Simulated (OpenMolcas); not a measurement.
SiO2: single-point calculation (part 1 of 2)

SiO2, computed with CASSCF/ANO-R2, sfX2C (OpenMolcas 26.06).

The geometry comes from this level: PBE0-D4/def2-TZVP.

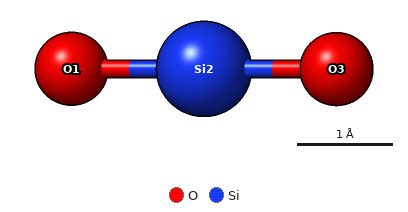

Fig. 1: The structure as given in the input (ball-and-stick view, seen at a tilt; atoms are numbered from 1 in the order of the input).

**The input**
```
* O2Si CASSCF
&gateway
coord
3
angstrom
O        0.697730       1.229600       0.518760
Si      -0.000010       0.000000       0.000000
O       -0.697730      -1.229610      -0.518760
basis=ANO-R2
group=NoSym
ricd
&seward
&rasscf
fileorb=$CurrDir/step1.ScfOrb
spin=1
nactel=8 0 0
inactive=11
ras2=8
orblisting=Nothing
```

Launch command:
```bash
export MOLCAS_MEM=1860
pymolcas step2.inp > step2.log
```

**Output**
```
--- Start Module: gateway ---

                                              &GATEWAY

                       available to each process: 1.9 GB of memory, 1 thread

++    Symmetry information:
      ---------------------

                    Character Table for C1

                             E
                    a        1  x, y, xy, Rz, z, xz, Ry, yz, Rx, I
--

++    Basis set information:
      ----------------------

      Basis set label: O.ANO-R...4S4P2D1F.

      Electronic valence basis set:
      ------------------
      Associated Effective Charge   8.000000 au
      Associated Actual Charge      8.000000 au
      Nuclear Model: Finite nucleus - Gaussian distribution
        Gaussian exponent, Xi/bohr**(-2):  5.86314E+08

      Shell  nPrim  nBasis  Cartesian Spherical Contaminant
         s      13       4        X
         p       8       4        X
         d       4       2                 X
         f       3       1                 X

      Basis set label: SI.ANO-R...5S4P3D1F.

      Electronic valence basis set:
      ------------------
      Associated Effective Charge  14.000000 au
      Associated Actual Charge     14.000000 au
      Nuclear Model: Finite nucleus - Gaussian distribution
        Gaussian exponent, Xi/bohr**(-2):  4.34677E+08

      Shell  nPrim  nBasis  Cartesian Spherical Contaminant
         s      16       5        X
         p      11       4        X
         d       7       3                 X
         f       5       1                 X

      Basis set label: O.ANO-R...4S4P2D1F.

      Electronic valence basis set:
      ------------------
      Associated Effective Charge   8.000000 au
      Associated Actual Charge      8.000000 au
      Nuclear Model: Finite nucleus - Gaussian distribution
        Gaussian exponent, Xi/bohr**(-2):  5.86314E+08

      Shell  nPrim  nBasis  Cartesian Spherical Contaminant
         s      13       4        X
         p       8       4        X
         d       4       2                 X
         f       3       1                 X
--

++    Molecular structure info:
      -------------------------

                    ************************************************
                    **** Cartesian Coordinates / bohr, angstrom ****
                    ************************************************

     Center  Label                x              y              z                     x              y              z
        1      O1               1.318519       2.323607       0.980314              0.697730       1.229600       0.518760
        2      SI2             -0.000019       0.000000       0.000000             -0.000010       0.000000       0.000000
        3      O3              -1.318519      -2.323626      -0.980314             -0.697730      -1.229610      -0.518760

                    ***************************************
                    *    InterNuclear Distances / bohr    *
                    ***************************************

               1 O1            2 SI2           3 O3
    1 O1       0.000000
    2 SI2      2.845823        0.000000
    3 O3       5.691644        2.845821        0.000000

                    *******************************************
                    *    InterNuclear Distances / angstrom    *
                    *******************************************

               1 O1            2 SI2           3 O3
    1 O1       0.000000
    2 SI2      1.505945        0.000000
    3 O3       3.011888        1.505944        0.000000

                    **************************************
                    *    Valence Bond Angles / degree    *
                    **************************************
                          Atom centers                 Phi
                      1 O1       2 SI2      3 O3       180.00
--

            Nuclear Potential Energy             89.95643893 au

--- Stop Module: gateway /rc=_RC_ALL_IS_WELL_ ---
--- Module gateway spent 1 second ---

--- Start Module: seward ---

                                              &SEWARD

                       available to each process: 1.9 GB of memory, 1 thread

               SEWARD will generate:
                  Multipole Moment integrals up to order  2
                  Kinetic Energy integrals
                  Nuclear Attraction integrals (finite nuclei - Gaussian type)
                  One-Electron Hamiltonian integrals
                  Velocity integrals
                  Relativistic X2C integrals
                  Orbital angular momentum around ( -0.0000  -0.0000   0.0000 )
                  Velocity quadrupole around ( -0.0000  -0.0000   0.0000 )
                  Atomic mean-field integrals
                  RI decomposed two-electron repulsion integrals stored Cholesky style
                   - acCD auxiliary basis
                   - CD Threshold:   1.00E-04

                   Integrals are discarded if absolute value <: 1.00E-14
                   Integral cutoff threshold is set to       <: 1.00E-16

            Nuclear Potential Energy             89.95643893 au

      Basis set specifications :
      Symmetry species         a
      Basis functions          105

--- Stop Module: seward /rc=_RC_ALL_IS_WELL_ ---
--- Module seward spent 3 seconds ---

--- Start Module: rasscf ---

                                              &RASSCF

                       available to each process: 1.9 GB of memory, 1 thread

      Header of the ONEINT file:
      --------------------------

      OrdInt status: non-squared

      Cartesian coordinates in angstrom:
      -----------------------------------------------------
      No.  Label        X            Y            Z
      -----------------------------------------------------
       1   O1         0.69773000   1.22960000   0.51876000
       2   SI2       -0.00001000   0.00000000   0.00000000
       3   O3        -0.69773000  -1.22961000  -0.51876000
      -----------------------------------------------------
      Nuclear repulsion energy =   89.95643893

++    Wave function specifications:
      -----------------------------

      Number of closed shell electrons          22
      Number of electrons in active shells       8
      Max number of holes in RAS1 space          0
      Max nr of electrons in RAS3 space          0
      Number of inactive orbitals               11
      Number of active orbitals                  8
      Number of secondary orbitals              86
      Spin quantum number                      0.0
      State symmetry                             1
--

++    Orbital specifications:
      -----------------------

      Symmetry species                           1
                                                 a
      Frozen orbitals                            0
      Inactive orbitals                         11
      Active orbitals                            8
      RAS1 orbitals                              0
      RAS2 orbitals                              8
      RAS3 orbitals                              0
      Secondary orbitals                        86
      Deleted orbitals                           0
      Number of basis functions                105
--

++    CI expansion specifications:
      ----------------------------

      Number of CSFs                          1764
      Number of spin combinations             2485
      Number of determinants                  4900
      Number of root(s) required                 1
      Root chosen for geometry opt.              1
      CI root used                               1

      highest root included in the CI            1
      max. size of the explicit Hamiltonian    200
--

++    Optimization specifications:
      ----------------------------

      RASSCF algorithm: LK RI/DF
      Maximum number of macro iterations       200
      Maximum number of SX iterations          100
      Threshold for RASSCF energy            1.000E-08
      Threshold for max MO rotation          1.000E-01
      Threshold for max BLB element          1.000E-04
      Level shift parameter                  5.000E-01
      Make Quasi-Newton update
--

      The MO-coefficients are taken from the file:
      step1.ScfOrb
      Title: SCF orbitals

      Total molecular charge    0.00

      ************************************************************************************************************************
      *                                            Wave function control section                                             *
      ************************************************************************************************************************

                                         RASSCF iterations: Energy and convergence statistics
                                         ----------------------------------------------------
```

Cost: the OpenMolcas run behind this (3 atoms in its input) took 32 s on one thread of Arm Neoverse V1. The host was shared, so the time is rough.
